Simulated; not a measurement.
**TeWS monolayer, Janus: modes against biaxial strain in the plane of the sheet**

Wanted: the shifts of the zone-centre modes of TeWS monolayer, Janus with strain.

Method: DFT PBEsol, scalar-relativistic, plane waves, PAW; PAW set soft_1.

### 1. The structure

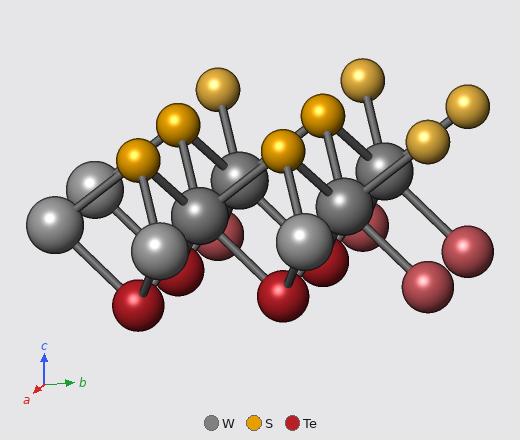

The starting structure, seen slightly off an axis (tungsten grey, sulfur orange, tellurium red). 2×2×1 cells are drawn. Some periodic images of atoms are drawn too.

The cell holds 3 atoms: 1 W, 1 S and 1 Te. Cell: a = 3.300 Å, b = 3.300 Å, c = 30.400 Å, α = 90.0°, β = 90.0°, γ = 120.0°. Vacuum lies along c. The height across the vacuum is the one that the program set for its solve, not the one typed.

### 2. A rough relaxation first

A rough relaxation comes first, because large forces or stress need no tight tolerances yet. The program lengthens the typed cell of 20.0 Å along the normal to 30.4 Å, as its cut-off of the electrostatics needs, and moves no atom.

Contents of input.yaml:

```yaml
crystal:
  lattice:
    - [3.3, 0.0, 0.0]
    - [-1.65, 2.85788, 0.0]
    - [0.0, 0.0, 20.0]
  atoms:
    - { symbol: W, position: [0.333333, 0.666667, 0.5] }
    - { symbol: S, position: [0.666667, 0.333333, 0.58] }
    - { symbol: Te, position: [0.666667, 0.333333, 0.415] }
  periodic: [true, true, false]
kpoints:
  mp_grid: { grid: [9, 9, 1] }
hamiltonian:
  xc: pbesol
  pseudopotentials: { kind: paw, paw: { folder: soft_1 }, xc_functional: pbe }
scf:
  occupations: { method: gaussian, width: 0.1 }
output:
  forces: true
  stress: true
  eigenvalues: true
relax:
  adjacent_minimum: "off"
  f_tol: 0.05
  max_steps: 80
  cell: { stress_2d_tol: 0.02 }
```

The run is started by

```sh
$ dft run input.yaml --threads 4 --pin off --max-ram 16384MiB --backend cpu --events-out ev --progress --plain --runs-dir out
```

Numbers of over 12 decimals in the logs are rounded to 6 here.

The log of the run:

```text
[...]
F+E_penalty+E_count = -18045.30418816 eV   max|allowed force component| = 1.951e-2 eV/Å   (the final SCF, on the basis selected at the relaxed cell)
  cell:  # Å, volume = 289.4482 Å³
    - [3.315762, 0, 0]
    - [-1.657881, 2.871534, 0]
    - [0, 0, 30.4]
  atoms:
    - { symbol: W, position: [0.333333, 0.666667, 0.332550] }
    - { symbol: S, position: [0.666667, 0.333333, 0.381180] }
    - { symbol: Te, position: [0.666667, 0.333333, 0.269822] }
[key lines of the parts left out:]
SCF converged after 9 iterations
Free energy (F): -18045.304188 eV
Fermi energy:    -4.394749 eV
P = ½ c Tr σ = -0.0093 N/m
```

Wall time 15 s (4 threads of Arm Neoverse V2, shared host); peak memory 0.59 GiB; 56 s of CPU time.

The steps of the relaxation:

```
step  energy less that of the first step (eV)  largest force component (eV/Å)  volume (Å³)
   1                                   0.0000                          5.1320       286.70
   2                                  -0.2610                          2.3241       289.81
   3                                  -0.4329                          0.6495       291.22
   4                                  -0.4470                          0.2225       289.15
   5                                  -0.4487                          0.0195       289.45
  6*                                  -0.4489                          0.0195       289.45
```

Relaxation steps marked * repeat the geometry before them on a plane-wave basis chosen anew for their cell, so energy and pressure can jump there.

The run keeps the 6 symmetry operations that it works with, so distortions that break them were not tested.

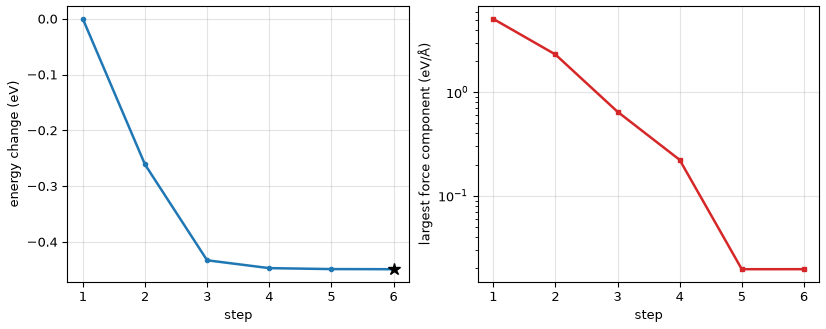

Energy and largest force along the relaxation. Stars mark steps on a basis chosen anew.

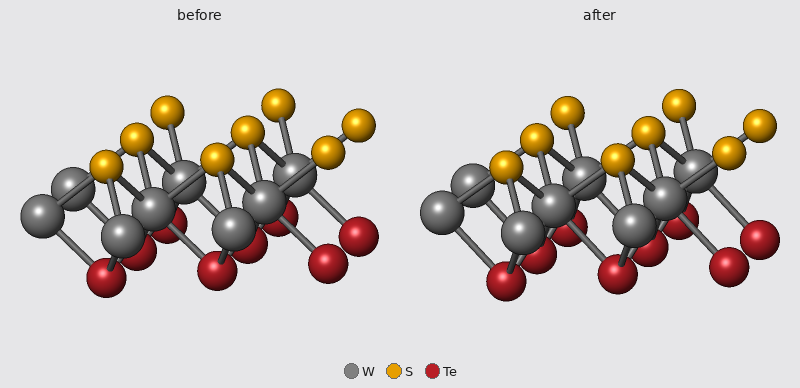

Before and after, at one scale.

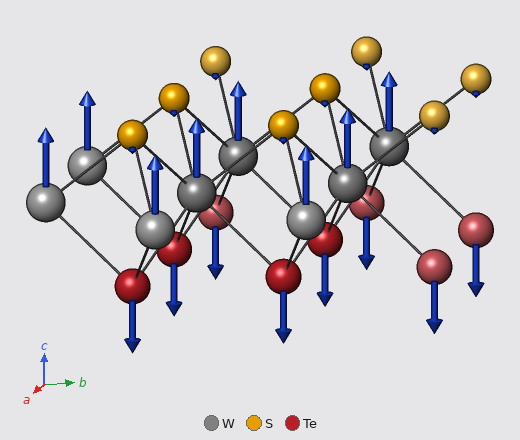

Displacements in the relaxation, exaggerated, measured against the changing cell; the longest in the cell stands for 0.11 Å. 2×2×1 cells are drawn. Some periodic images of atoms are drawn too.

```
cell as run  before  after  change
      a (Å)   3.300  3.316  +0.5 %
      b (Å)   3.300  3.316  +0.5 %
```

The atoms that moved most (Å, along periodic axes as changes of fractional coordinates times the final cell, across vacuum about the mean position):

| atom | dx | dy | dz | length |
| --- | --- | --- | --- | --- |
| W1 | 0.000 | 0.000 | 0.110 | 0.110 |
| Te3 | 0.000 | 0.000 | -0.097 | 0.097 |
| S2 | 0.000 | 0.000 | -0.012 | 0.012 |

Final coordinates:

```xyz
3
Lattice="3.3158 0.0000 0.0000 -1.6579 2.8715 0.0000 0.0000 0.0000 30.4000" Properties=species:S:1:pos:R:3
W     0.0000    1.9144   10.1095
S     1.6579    0.9572   11.5879
Te    1.6579    0.9572    8.2026
```

This step gave:

```
gap on the k-mesh : 1.400 eV
area per atom     : 3.174 Å²
```

The relaxation ends with a largest force component of 0.020 eV/Å.

### 3. Bringing the structure to rest

Harmonic phonons are second derivatives at a point where the forces vanish, and they are wanted at zero stress, so atoms and cell are relaxed first.

input.yaml, the sections that differ from step 2:

```yaml
crystal:
  lattice:
    - [3.3157619919, 0.0, 0.0]
    - [-1.657880996, 2.8715341179, 0.0]
    - [0.0, 0.0, 30.4]
  atoms:
    - { symbol: W, position: [0.3333333333, 0.6666666667, 0.3325503201] }
    - { symbol: S, position: [0.6666666667, 0.3333333333, 0.3811803186] }
    - { symbol: Te, position: [0.6666666667, 0.3333333333, 0.2698219929] }
  periodic: [true, true, false]
scf:
  occupations: { method: gaussian, width: 0.02 }
relax:
  adjacent_minimum: "off"
  f_tol: 0.005
  max_steps: 80
  cell: { stress_2d_tol: 0.02 }
# kpoints, hamiltonian, output: as in step 2
```

The log of the run:

```text
[...]
Crystal: 3 atoms, lattice volume = 289.448 Å³
Basis set: ecut = 420 eV, 5777 PW (Γ), exchange–correlation on 48×48×432 points (8 copies of the dense FFT grid, shifted against one another)
Bands: 22, of which v1, the nominal top of the filled ones, is band 18 counted from 1 (17 counted from 0)
Symmetry: 6 space group operations
[...]
k-points: 12 of 81 (time reversal used)
[...]
° read free of the cell's end (the report's vacuum.weakly_bound_levels)
--- Relaxed structure (3 steps of the walk, 2 accepted, 1 SCFs on fresh bases) ---
[...]
cell:  # Å, volume = 289.5676 Å³
    - [3.316446, 2.8873340754881352e-11, 0]
    - [-1.658223, 2.872126, 0]
    - [0, 0, 30.4]
  atoms:
    - { symbol: W, position: [0.333333, 0.666667, 0.332543] }
    - { symbol: S, position: [0.666667, 0.333333, 0.381142] }
    - { symbol: Te, position: [0.666667, 0.333333, 0.269868] }
[key lines of the parts left out:]
SCF converged after 8 iterations
Free energy (F): -18045.304205 eV
Fermi energy:    -4.393223 eV
P = ½ c Tr σ = -0.0021 N/m
```

The job ended after 11 s (4 threads; peak memory 0.59 GiB; 39 s of CPU time).

Little changed from the start: no atom moved by 0.005 Å and no cell edge by 0.1 %.

This step gave:

| Item | Value |
| --- | --- |
| gap on the k-mesh | 1.391 eV |
| area per atom | 3.175 Å² |

### 4. Tight relaxation

Phonons need small forces and stress, so the relaxation is finished with tight tolerances on 9×9×1 k points.

Contents of input.yaml:

```yaml
crystal:
  lattice:
    - [3.3164456352, 0.0, 0.0]
    - [-1.6582228176, 2.8721261703, 0.0]
    - [0.0, 0.0, 30.4]
  atoms:
    - { symbol: W, position: [0.3333333333, 0.6666666667, 0.3325429555] }
    - { symbol: S, position: [0.6666666667, 0.3333333333, 0.38114203] }
    - { symbol: Te, position: [0.6666666667, 0.3333333333, 0.2698676461] }
  periodic: [true, true, false]
kpoints:
  mp_grid: { grid: [9, 9, 1] }
hamiltonian:
  xc: pbesol
  pseudopotentials: { kind: paw, paw: { folder: soft_1 }, xc_functional: pbe }
scf:
  occupations: { method: fixed }
output:
  forces: true
  stress: true
  eigenvalues: true
  write_density: true
  write_potential: true
  elf: true
  volumetric_format: npy
relax:
  adjacent_minimum: "off"
  f_tol: 0.001
  max_steps: 60
  cell: { stress_2d_tol: 0.002 }
```

The log of the run:

```text
[...]
Crystal: 3 atoms, lattice volume = 289.568 Å³
Basis set: ecut = 420 eV, 5777 PW (Γ), exchange–correlation on 48×48×432 points (8 copies of the dense FFT grid, shifted against one another)
Bands: 22, of which v1, the nominal top of the filled ones, is band 18 counted from 1 (17 counted from 0)
Symmetry: 6 space group operations
[...]
k-points: 12 of 81 (time reversal used)
[...]
° read free of the cell's end (the report's vacuum.weakly_bound_levels)
--- Relaxed structure (2 steps of the walk, 2 accepted, 1 SCFs on fresh bases) ---
[...]
cell:  # Å, volume = 289.5653 Å³
    - [3.316432, 0, 0]
    - [-1.658216, 2.872114, 0]
    - [0, 0, 30.4]
  atoms:
    - { symbol: W, position: [0.333333, 0.666667, 0.332544] }
    - { symbol: S, position: [0.666667, 0.333333, 0.381141] }
    - { symbol: Te, position: [0.666667, 0.333333, 0.269868] }
[key lines of the parts left out:]
SCF converged after 11 iterations
Free energy (F): -18045.304206 eV
Fermi energy:    -5.088192 eV
P = ½ c Tr σ = -0.0003 N/m
```

Run time: 8.8 s. Hardware: 4 threads; peak memory 0.6 GiB; 32 s of CPU time.

Little changed from the start: no atom moved by 0.005 Å and no cell edge by 0.1 %.

Numbers from this step:

```yaml
gap_on_the_k_mesh: 1.390 eV
```

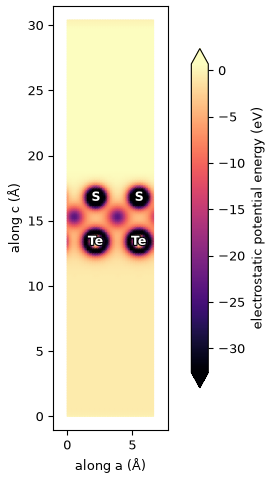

Electrostatic potential energy in the ac plane at fractional y = 0.333, with atoms of S and Te within 0.2 Å of it. With pseudopotentials it is smooth inside the atoms' cores, unlike the true potential.

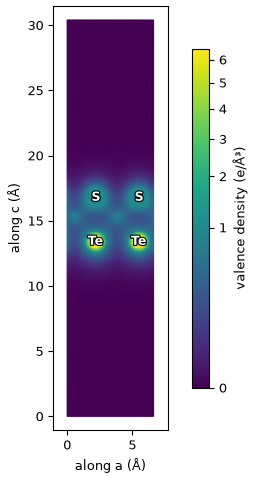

Valence density in the ac plane at fractional y = 0.333, with atoms of S and Te within 0.2 Å of it. It is the smooth field of the valence electrons, not physical close to the nuclei. The colour scale is stretched toward low values.

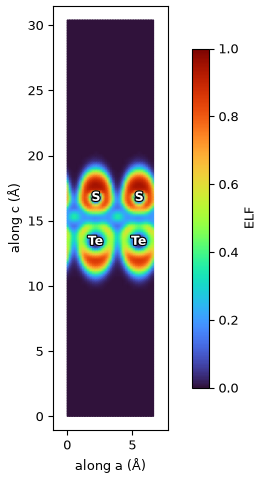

ELF in the ac plane at fractional y = 0.333, with atoms of S and Te within 0.2 Å of it. It is the smooth field of the valence electrons, not physical close to the nuclei.

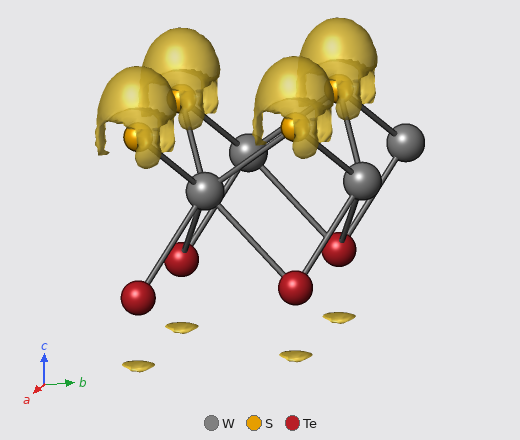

Surface of ELF = 0.85. 2×2×1 cells are drawn.

The largest force component left is 0.55 meV/Å, within the tolerances set.

### 5. Zone-centre response at rest

Phonons follow from the second derivative of the energy, found here by linear response.

The modes at rest are the reference of the series.

input.yaml, the sections that differ from step 4:

```yaml
crystal:
  lattice:
    - [3.3164321266, 0.0, 0.0]
    - [-1.6582160633, 2.8721144715, 0.0]
    - [0.0, 0.0, 30.4]
  atoms:
    - { symbol: W, position: [0.3333333333, 0.6666666667, 0.3325443826] }
    - { symbol: S, position: [0.6666666667, 0.3333333333, 0.381140503] }
    - { symbol: Te, position: [0.6666666667, 0.3333333333, 0.2698677459] }
  periodic: [true, true, false]
output:
  eigenvalues: true
phonons:
  method: dfpt
# kpoints, hamiltonian, scf: as in step 4
# relax: removed
```

The log of the run:

```text
[...]
Crystal: 3 atoms, lattice volume = 289.565 Å³
Basis set: ecut = 420 eV, 5777 PW (Γ), exchange–correlation on 48×48×432 points (8 copies of the dense FFT grid, shifted against one another)
Bands: 22, of which v1, the nominal top of the filled ones, is band 18 counted from 1 (17 counted from 0)
Symmetry: 6 space group operations
k-points: 25 of 81 (irreducible under 2 space group operations, time reversal used)
[...]
SCF iter   1: F=—  HF=-18045.852722 eV  |F-HF|=—  |Δ(HF+E_count)|=         —  Δρ=1.69e-2  dr2=3.59e0  ethr=3.10e-3  ⟨swp⟩=7.4  Hψ=3373  notcnv=0  defer=44
[...]
SCF iter  13: F=-18045.304206 eV  HF=-18045.304206 eV  |F-HF|=1.46e-11  |Δ(HF+E_count)|=  1.13e-10  Δρ=9.72e-8  dr2=4.14e-11  ethr=1.00e-12  ⟨swp⟩=20.6  Hψ=6868  notcnv=0
SCF 1 converged in 13 iterations: F = -18045.304206 eV  dr2 = 4.14e-11
[...]
DFPT response loops at Γ: preconditioner auto → none (the input reference at scf.mixing.eps_inf says where Resta's filter doesn't serve); β = 0.50; Broyden in place of MSR1
SCF converged after 13 iterations
Free energy (F): -18045.304206 eV
[...]
Internal energy: -18045.304206 eV  (E = F + TS)
E sigma→0 (E₀):  -18045.304206 eV
Fermi energy:    -5.088206 eV
[...]
--- Band table (eV; the first three rows and the last of 25) ---
  k-point 0: bands = [... 14 lower, -7.8847, -5.9754, -5.9754, -5.0882, -2.2821 (-2.2821°), -2.2821 (-2.2821°), -1.3611, -1.2205]
  k-point 1: bands = [... 14 lower, -7.7156, -6.3311, -6.1396, -5.1694, -2.5041, -2.1997 (-2.1997°), -2.1889, -1.3857]
  k-point 2: bands = [... 14 lower, -7.8916, -6.9831, -6.2459, -5.6727, -3.3939, -2.5158, -2.1790, -1.1740]
  k-point 24: bands = [... 14 lower, -8.5804, -7.9419, -6.8898, -5.7028, -3.6398, -2.6442, -2.0880, -0.9128]
  ° read free of the cell's end (the report's vacuum.weakly_bound_levels)
--- Phonons (Γ-DFPT): 6 representative perturbations + reference, on 25 of 81 k-points (Σ response iterations 27) ---
  k mesh reduced under 2 symmetry operations, with k and −k counted as one. Each operation leaves every solved perturbation unchanged. A smaller set is not used because it would not reduce the number of displacements times k-points to solve
  ASR residual: 7.685e-5 → 0.000e0 eV/Å²; symmetrization residual: 1.527e-5 eV/Å²
  ASR residual per site (eV/Å²): 3.74e-5 6.68e-5 7.68e-5
  Γ frequencies (cm⁻¹): 0.00 0.00 0.00 153.22 153.22 217.99 319.16 319.16 396.09
  non-analytic LO–TO correction: not included (Born effective charges unavailable; polar crystals: no LO–TO splitting at Γ)
```

Run time: 32 s. Hardware: 4 threads; peak memory 1 GiB.

Reading the cycles: dr2 is the Hartree energy of the density residual (eV), the measure of convergence; HF is the Harris–Foulkes estimate of the energy, which meets the free energy F at convergence.

Numbers from this step:

```yaml
sum_rule_residual_before_enforcement: 7.68e-5 eV/Å²
point_group: 3m
highest_optical_mode_at_the_zone_centre_no_lo_to_term: 396.1 cm⁻¹
lowest_optical_zone_centre_mode: 153.2 cm⁻¹
```

Without the LO-TO term. Patterns of degenerate modes are one choice out of their space. Modes at Γ, with each element's share of the kinetic energy:

```csv
mode,frequency (cm⁻¹),symmetry,W %,S %,Te %
1,0.0,acoustic,54,9,37
2,0.0,acoustic,54,9,37
3,0.0,acoustic,54,9,37
4,153.2,E,27,11,62
5,153.2,E,27,11,62
6,218.0,A1,31,6,63
7,319.2,E,20,80,1
8,319.2,E,20,80,1
9,396.1,A1,16,84,0
```

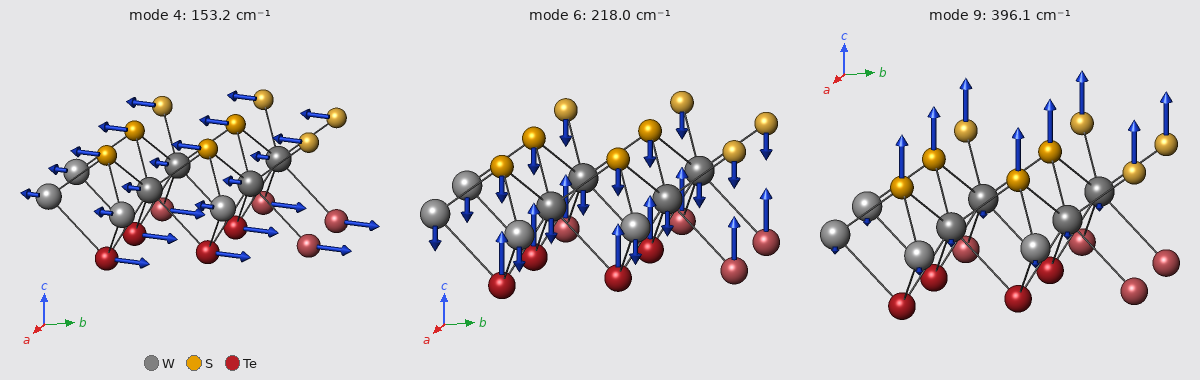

Displacement patterns of modes 4, 6 and 9 at Γ; arrows are exaggerated. 2×2×1 cells are drawn. Some periodic images of atoms are drawn too.

Before it was imposed, the acoustic sum rule was missed by 7.7e-5 eV/Å². Small misses are needed for a sound result but don't prove that mesh and cutoff are converged. The lowest optical mode is real, 153 cm⁻¹.

### 6. A member of the series: biaxial strain of +5 % in the plane of the sheet

The cell takes a biaxial strain of +5 % in the plane of the sheet. The cell is held, and the atoms relax in it.

input.yaml, the sections that differ from step 5:

```yaml
crystal:
  lattice:
    - [3.4822537329, 0.0, 0.0]
    - [-1.7411268664, 3.0157201951, 0.0]
    - [0.0, 0.0, 30.4]
  atoms:
    - { symbol: W, position: [0.3333333333, 0.6666666667, 0.3324734359] }
    - { symbol: S, position: [0.6666666667, 0.3333333333, 0.3794949769] }
    - { symbol: Te, position: [0.6666666667, 0.3333333333, 0.2715842186] }
  periodic: [true, true, false]
scf:
  occupations: { method: gaussian, width: 0.02 }
output:
  forces: true
  stress: true
  eigenvalues: true
relax:
  adjacent_minimum: "off"
  f_tol: 0.001
  max_steps: 60
# kpoints, hamiltonian: as in step 5
# phonons: removed
```

The log of the run:

```text
[...]
--- Relaxed structure (5 steps of the walk, 4 accepted, 0 SCFs on fresh bases) ---
  F+E_penalty+E_count = -18045.10858800 eV   max|allowed force component| = 5.870e-5 eV/Å
  cell:  # Å, volume = 319.2457 Å³
    - [3.482254, -2.886759332141529e-11, 0.0]
    - [-1.741127, 3.015720, 0.0]
    - [0.0, 0.0, 30.4]
  atoms:
    - { symbol: W, position: [0.333333, 0.666667, 0.332458] }
    - { symbol: S, position: [0.666667, 0.333333, 0.379111] }
    - { symbol: Te, position: [0.666667, 0.333333, 0.271983] }
[key lines of the parts left out:]
SCF converged after 5 iterations
Free energy (F): -18045.108588 eV
Fermi energy:    -4.608932 eV
P = ½ c Tr σ = -5.9556 N/m
```

Run time: 11 s. Hardware: 4 threads; peak memory 0.62 GiB; 41 s of CPU time.

Step by step:

```csv
step,energy less that of the first step (eV),largest force component (eV/Å)
1,0.0000,0.1948
2,0.0093,0.5676
3,-0.0023,0.0211
4,-0.0023,0.0055
5,-0.0023,0.0001
```

Relaxation step 2 was tried and not accepted.

Forces are held to the 6 operations that the run works with; a distortion that breaks them can't arise in this run.

The atoms that moved most (Å):

| atom | dx | dy | dz | length |
| --- | --- | --- | --- | --- |
| Te3 | 0.000 | 0.000 | 0.012 | 0.012 |
| S2 | 0.000 | 0.000 | -0.012 | 0.012 |

The relaxed structure:

```xyz
3
Lattice="3.4823 0.0000 0.0000 -1.7411 3.0157 0.0000 0.0000 0.0000 30.4000" Properties=species:S:1:pos:R:3
W     0.0000    2.0105   10.1067
S     1.7411    1.0052   11.5250
Te    1.7411    1.0052    8.2683
```

This step gave:

- gap on the k-mesh: 0.4227 eV
- area per atom: 3.501 Å²

The largest force component left is 0.057 meV/Å.

(Part 1 of 2 ends here.)

[Logs are printed without paths, hosts, clocks, repeated set-up lines and the standing remarks that a program may print on its own settings, such as how far it seeks lower states.]

[Hosts, paths, dates, database ids (printed as entryN), source tags and the programs' standing remarks are cut or masked in the printed files.]
